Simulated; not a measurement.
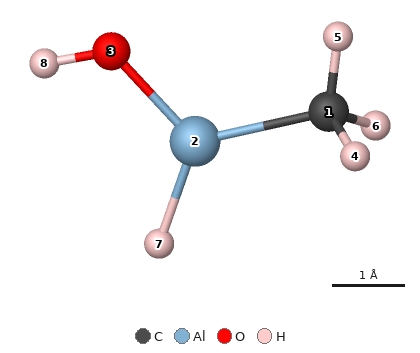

**Figure 1.** The structure as given in the input (ball-and-stick view, seen at a tilt; atoms are numbered from 1 in the order of the input). Sticks mark near contacts.

Geometry relaxation of CH₅AlO (charge +1)

System: CH₅AlO, charge +1, multiplicity 2.
Method: MP2/6-31G*, UHF.

The geometry was optimised with MP2/6-31G*. Figures and captions count atoms from 1; the log counts them from 0 in places.

## Input file
```yaml
crystal:
  periodic: [false, false, false]
  atoms:
    - symbol: C
      position_ang: [-0.782326, 0.991964, -0.073845]
    - symbol: Al
      position_ang: [0.581272, -0.397230, -0.235896]
    - symbol: O
      position_ang: [0.539108, -1.699589, 0.894146]
    - symbol: H
      position_ang: [-0.330586, 1.966825, 0.139850]
    - symbol: H
      position_ang: [-1.494820, 0.772611, 0.725522]
    - symbol: H
      position_ang: [-1.346934, 1.106550, -1.005376]
    - symbol: H
      position_ang: [1.726456, -0.393376, -1.347298]
    - symbol: H
      position_ang: [1.200028, -2.404855, 0.846997]
basis:
  gaussian:
    orbitals: "6-31G*"
total_charge: 1
magnetization:
  spin_polarized: true
  initial_magnetization: 1
correlation:
  method: mp2
relax: {}
```

Hardware: 1 thread of AMD EPYC (Zen 5), 16 GiB of memory available, shared host.

Launch command:
```bash
dft run input.yaml --threads 1 --pin off --max-ram 3480MiB --events-out events.jsonl --progress --plain --runs-dir runs
```

## Output
```
The last accepted step is kept in runs//last_step.txt (removed where the run ends without a failure and the disk answers)
Functional definition: HF
  name "HF"
  exchange = exact_x
  correlation = 0
these checks for a lower state are left out or cut short: cluster_reference
638 factors; integrals over basis functions are off by at most 4.0e-4 eV
mean field evaluation 1: about -9712.2010 eV, gradient 4.4e1 eV
mean field evaluation 2: about -9712.2308 eV, gradient 4.4e1 eV
mean field evaluation 4: about -9720.4295 eV, gradient 4.2e0 eV
mean field evaluation 8: about -9720.7038 eV, gradient 6.6e-1 eV
mean field evaluation 16: about -9720.7540 eV, gradient 1.6e-5 eV
mean field evaluation 32: about -9720.3790 eV, gradient 2.5e0 eV
mean field -9720.75396698 eV, -357.2311193229 hartree, gradient 2.7e-6 eV, S^2 0.787402; 3 other end points of the search recorded, 0 dependent functions left out
7 core orbitals not correlated: weight in the atoms' cores, before any rotation towards them, 1.000 or more for the frozen orbitals, at most 0.000 for the correlated occupied ones
reference -9720.75396698 eV, -357.2311193229 hartree; 9, 8 occupied and 43, 44 virtual orbitals, 638 factors
second order -9.45018480 eV of doubles, -0.00000000 eV of singles
the calculation of the forces begins
relax step   1: F+E_penalty+E_count = -9730.20415178 eV  Δ(F+E_penalty+E_count) = +0.000e0 eV  max|allowed force component| = 3.508e0 eV/Å  Δτ_max = 0.0000 Å  (213 SCF iters, accepted)
these checks for a lower state are left out or cut short: starts, cluster_reference, orbital_swaps, neighbouring_geometries, increment
638 factors; integrals over basis functions are off by at most 4.1e-4 eV
mean field evaluation 64: about -9721.4056 eV, gradient 2.0e-1 eV
mean field -9721.44754908 eV, -357.2566079950 hartree, gradient 7.9e-6 eV, S^2 0.776853; 0 other end points of the search recorded, 0 dependent functions left out
[... from here on the field's lines of each further geometry are left out, up to the last ...]
relax step   2: F+E_penalty+E_count = -9730.83072631 eV  Δ(F+E_penalty+E_count) = -6.266e-1 eV  max|allowed force component| = 1.859e0 eV/Å  Δτ_max = 0.1950 Å  (43 SCF iters, accepted)
relax step   3: F+E_penalty+E_count = -9731.13542717 eV  Δ(F+E_penalty+E_count) = -3.047e-1 eV  max|allowed force component| = 7.813e-1 eV/Å  Δτ_max = 0.1952 Å  (44 SCF iters, accepted)
relax step   4: F+E_penalty+E_count = -9731.26010687 eV  Δ(F+E_penalty+E_count) = -1.247e-1 eV  max|allowed force component| = 4.745e-1 eV/Å  Δτ_max = 0.1999 Å  (38 SCF iters, accepted)
relax step   5: F+E_penalty+E_count = -9731.27698994 eV  Δ(F+E_penalty+E_count) = -1.688e-2 eV  max|allowed force component| = 4.587e-1 eV/Å  Δτ_max = 0.1535 Å  (40 SCF iters, accepted)
relax step   6: F+E_penalty+E_count = -9731.28558380 eV  Δ(F+E_penalty+E_count) = -8.594e-3 eV  max|allowed force component| = 1.232e-1 eV/Å  Δτ_max = 0.0399 Å  (38 SCF iters, accepted)
relax step   7: F+E_penalty+E_count = -9731.28796436 eV  Δ(F+E_penalty+E_count) = -2.381e-3 eV  max|allowed force component| = 6.025e-2 eV/Å  Δτ_max = 0.0357 Å  (39 SCF iters, accepted)
relax step   8: F+E_penalty+E_count = -9731.28829367 eV  Δ(F+E_penalty+E_count) = -3.293e-4 eV  max|allowed force component| = 2.375e-2 eV/Å  Δτ_max = 0.0106 Å  (32 SCF iters, accepted)
7 core orbitals not correlated: weight in the atoms' cores, before any rotation towards them, 1.000 or more for the frozen orbitals, at most 0.000 for the correlated occupied ones
reference -9722.06237600 eV, -357.2792024676 hartree; 9, 8 occupied and 43, 44 virtual orbitals, 638 factors
second order -9.22596224 eV of doubles, -0.00000000 eV of singles
the calculation of the forces begins
relax step   9: F+E_penalty+E_count = -9731.28833824 eV  Δ(F+E_penalty+E_count) = -4.457e-5 eV  max|allowed force component| = 8.528e-3 eV/Å  Δτ_max = 0.0045 Å  (32 SCF iters, accepted)
```

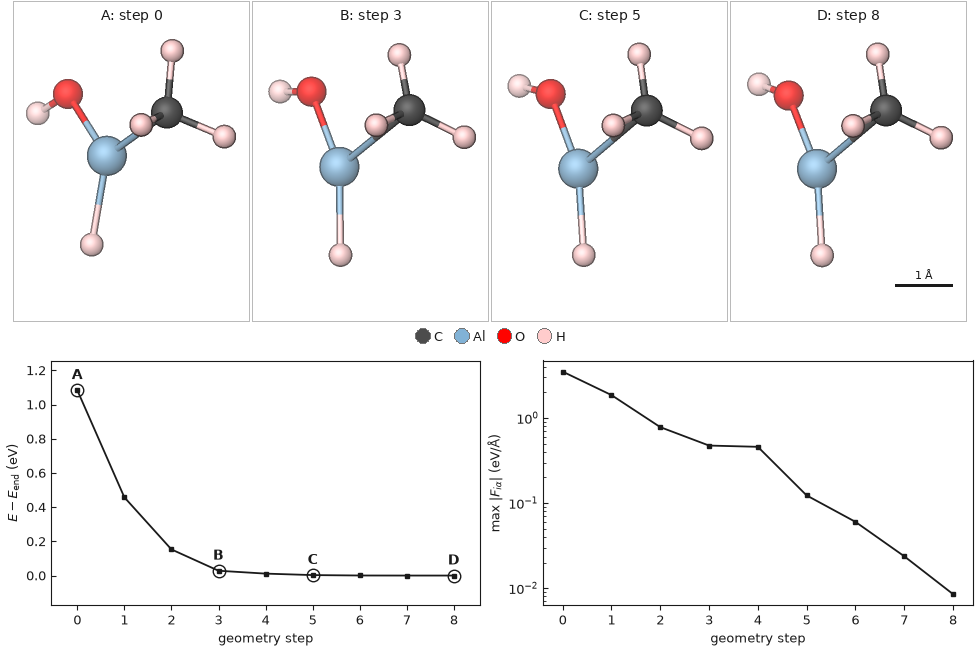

**Figure 2.** Frames of the relaxation (ball-and-stick view, seen at a tilt) above the curves, on which the letters mark them (the first geometry is step 0 here and step 1 in the log).

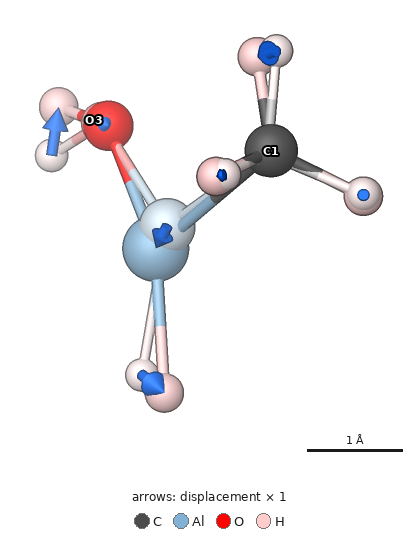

**Figure 3.** Start (faint) and end (solid) with the displacements as blue arrows, at true length (ball-and-stick view, seen at a tilt). The two geometries are laid on each other by the best rigid fit. Over 8 geometry steps the energy falls by 1.084 eV. Largest force component: 3.5 eV/Å at the start, 0.0085 eV/Å at the end. The atom that moves furthest after the best rigid fit is H8 (0.52 Å). By element the largest moves are H 0.52 Å, Al 0.30 Å, O 0.12 Å, C 0.07 Å. Among the contacts that change: C1–Al2 1.953 → 2.296 Å, Al2–O3 1.725 → 1.655 Å, Al2–H7 1.596 → 1.561 Å, C1–H4 1.095 → 1.088 Å. Among the angles that change: O3–Al2–H7 118.4° → 153.7°, Al2–O3–H8 120.1° → 140.4°, C1–Al2–H7 123.8° → 104.5°. (Atoms are counted from 1 in the order of the input.)

```
these checks for a lower state are left out or cut short: cluster_reference
638 factors; integrals over basis functions are off by at most 3.9e-4 eV
mean field -9722.06237600 eV, -357.2792024676 hartree, gradient 2.4e-6 eV, S^2 0.760771; 2 other end points of the search recorded, 0 dependent functions left out
7 core orbitals not correlated: weight in the atoms' cores, before any rotation towards them, 1.000 or more for the frozen orbitals, at most 0.000 for the correlated occupied ones
reference -9722.06237600 eV, -357.2792024676 hartree; 9, 8 occupied and 43, 44 virtual orbitals, 638 factors
second order -9.22596224 eV of doubles, -0.00000000 eV of singles
the calculation of the forces begins
Total energy: -9731.28833824 eV, -357.6182503262 hartree
Atom 0 at    -0.837779     1.040713    -0.060176 Å, force    -0.005298     0.004308     0.001913 eV/Å
Atom 1 at     0.821216    -0.516166    -0.367634 Å, force     0.002813     0.001073    -0.003662 eV/Å
Atom 2 at     0.499972    -1.596348     0.844245 Å, force     0.002774    -0.008528     0.004330 eV/Å
Atom 3 at    -0.246429     1.923571     0.174371 Å, force     0.002677    -0.000452    -0.000826 eV/Å
Atom 4 at    -1.283415     0.481714     0.761599 Å, force     0.002006    -0.001674    -0.000182 eV/Å
Atom 5 at    -1.331346     1.022581    -1.029500 Å, force     0.001613    -0.002039    -0.001792 eV/Å
Atom 6 at     1.631443     0.012041    -1.592370 Å, force    -0.003462    -0.000268     0.003934 eV/Å
Atom 7 at     0.838536    -2.425207     1.213566 Å, force    -0.003123     0.007580    -0.003714 eV/Å
Dipole moment:     0.088819     0.182598    -0.236063 e Å
Checks for a lower state left out: cluster_reference
```

## Trajectory as extended XYZ (Å, eV, eV/Å), 9 frames, from step=1 to step=9
```
8
Properties=species:S:1:pos:R:3:forces:R:3 step=1 energy=-9730.20415
C    -0.7823    0.9920   -0.0738   -2.7820   3.5075  -0.2158
Al    0.5813   -0.3972   -0.2359    1.0973  -3.1663   1.5841
O     0.5391   -1.6996    0.8941   -0.2154   1.4383  -0.9967
H    -0.3306    1.9668    0.1399    0.8215  -0.2987  -0.0213
H    -1.4948    0.7726    0.7255    0.4887  -1.1314   0.4102
H    -1.3469    1.1065   -1.0054    0.4425  -0.5940  -0.4153
H     1.7265   -0.3934   -1.3473    0.0486   0.6132  -0.5598
H     1.2000   -2.4049    0.8470    0.0987  -0.3687   0.2146
8
Properties=species:S:1:pos:R:3:forces:R:3 step=2 energy=-9730.83073
C    -0.8055    1.0478   -0.0974   -1.7686   1.6406   0.3508
Al    0.5811   -0.4369   -0.2020    1.5211  -1.8592   0.0783
O     0.5046   -1.7032    0.9299   -0.0655   0.7155  -0.5345
H    -0.2527    1.9722    0.1361    0.0658  -0.4138  -0.1481
H    -1.4189    0.6511    0.7483    0.6380  -0.1693  -0.4475
H    -1.3259    1.0706   -1.0675    0.3515  -0.1547   0.1832
H     1.6594   -0.2262   -1.4221   -0.6219   0.3197   0.3351
H     1.1503   -2.4324    0.9188   -0.1204  -0.0788   0.1827
8
Properties=species:S:1:pos:R:3:forces:R:3 step=3 energy=-9731.13543
C    -0.8368    1.1028   -0.1124   -0.4482  -0.3663   0.7358
Al    0.6574   -0.5162   -0.2099    0.7813   0.0110  -0.7677
O     0.4809   -1.7075    0.9559    0.2217  -0.0684  -0.1555
H    -0.2226    1.9787    0.1262   -0.2123  -0.1878  -0.0989
H    -1.3294    0.5546    0.7402    0.3970   0.5284  -0.7564
H    -1.3175    1.0663   -1.0953    0.0991   0.0773   0.2380
H     1.5746   -0.0598   -1.4789   -0.5176  -0.1413   0.6192
H     1.0856   -2.4761    1.0181   -0.3211   0.1472   0.1856
8
Properties=species:S:1:pos:R:3:forces:R:3 step=4 energy=-9731.26011
C    -0.8625    1.0741   -0.0640    0.1051  -0.4745   0.2937
Al    0.7950   -0.5220   -0.3423    0.0586   0.1815  -0.1988
O     0.4483   -1.5889    0.8913    0.1774  -0.2083  -0.0004
H    -0.2744    1.9505    0.1756    0.0774   0.1764   0.0880
H    -1.2698    0.4649    0.7546    0.0495   0.2157  -0.2080
H    -1.3543    1.0621   -1.0269   -0.1530  -0.0089  -0.1752
H     1.6831   -0.0899   -1.5628   -0.1273   0.0213   0.1013
H     0.9268   -2.4079    1.1187   -0.1877   0.0968   0.0994
8
Properties=species:S:1:pos:R:3:forces:R:3 step=5 energy=-9731.27699
C    -0.8263    1.0351   -0.0647   -0.0378   0.2007  -0.1049
Al    0.8384   -0.5120   -0.3548   -0.2283  -0.4264   0.4587
O     0.4860   -1.6018    0.8713    0.2170   0.2634  -0.3984
H    -0.2468    1.9257    0.1779    0.0016  -0.0579  -0.0279
H    -1.2883    0.4879    0.7508   -0.0346  -0.1119   0.1117
H    -1.3143    1.0192   -1.0389    0.0600  -0.0178   0.0427
H     1.5961    0.0296   -1.6040    0.0720  -0.0163  -0.0082
H     0.8474   -2.4409    1.2063   -0.0499   0.1662  -0.0736
8
Properties=species:S:1:pos:R:3:forces:R:3 step=6 energy=-9731.28558
C    -0.8315    1.0347   -0.0591   -0.0223   0.1110  -0.0654
Al    0.8157   -0.5219   -0.3669   -0.0191   0.0665  -0.0320
O     0.4691   -1.5869    0.8568    0.0977  -0.1232   0.0316
H    -0.2412    1.9161    0.1888   -0.0117  -0.0357  -0.0179
H    -1.2884    0.4748    0.7532   -0.0189  -0.0479   0.0534
H    -1.3167    1.0254   -1.0340    0.0220   0.0030   0.0256
H     1.6213    0.0060   -1.5939    0.0181  -0.0156  -0.0051
H     0.8638   -2.4052    1.1993   -0.0657   0.0418   0.0098
8
Properties=species:S:1:pos:R:3:forces:R:3 step=7 energy=-9731.28796
C    -0.8398    1.0394   -0.0623   -0.0054   0.0162   0.0093
Al    0.8145   -0.5118   -0.3658    0.0059  -0.0603   0.0346
O     0.5019   -1.5957    0.8457   -0.0043   0.0087  -0.0019
H    -0.2360    1.9134    0.1756   -0.0108   0.0020   0.0033
H    -1.2900    0.4800    0.7571    0.0031   0.0054  -0.0074
H    -1.3342    1.0326   -1.0313   -0.0004  -0.0039   0.0003
H     1.6288    0.0078   -1.5878    0.0150   0.0254  -0.0355
H     0.8469   -2.4228    1.2128   -0.0032   0.0064  -0.0027
8
Properties=species:S:1:pos:R:3:forces:R:3 step=8 energy=-9731.28829
C    -0.8375    1.0404   -0.0608   -0.0049   0.0037   0.0014
Al    0.8187   -0.5154   -0.3671   -0.0069  -0.0210   0.0238
O     0.4994   -1.5958    0.8457    0.0006   0.0063  -0.0054
H    -0.2435    1.9208    0.1761   -0.0011   0.0023   0.0012
H    -1.2847    0.4798    0.7591    0.0001   0.0018  -0.0009
H    -1.3293    1.0252   -1.0311   -0.0013  -0.0005   0.0001
H     1.6272    0.0115   -1.5909    0.0137   0.0104  -0.0220
H     0.8419   -2.4236    1.2132   -0.0003  -0.0030   0.0019
8
Properties=species:S:1:pos:R:3:forces:R:3 step=9 energy=-9731.28834
C    -0.8378    1.0407   -0.0602   -0.0053   0.0043   0.0019
Al    0.8212   -0.5162   -0.3676    0.0028   0.0011  -0.0037
O     0.5000   -1.5963    0.8442    0.0028  -0.0085   0.0043
H    -0.2464    1.9236    0.1744    0.0027  -0.0005  -0.0008
H    -1.2834    0.4817    0.7616    0.0020  -0.0017  -0.0002
H    -1.3313    1.0226   -1.0295    0.0016  -0.0020  -0.0018
H     1.6314    0.0120   -1.5924   -0.0035  -0.0003   0.0039
H     0.8385   -2.4252    1.2136   -0.0031   0.0076  -0.0037
```

## Results in brief

- outcome: converged
- total energy: −357.618250 hartree
- SCF energy: −357.279202 hartree
- MP2 energy: −357.618250 hartree
- correlation energy: −0.339048 hartree
- basis functions: 59
- largest force: 0.010 eV/Å
- ⟨S²⟩: 0.761
- SCF solution under orbital rotations: stable
- wall time: 8.1 s
- peak memory: 0.14 GiB
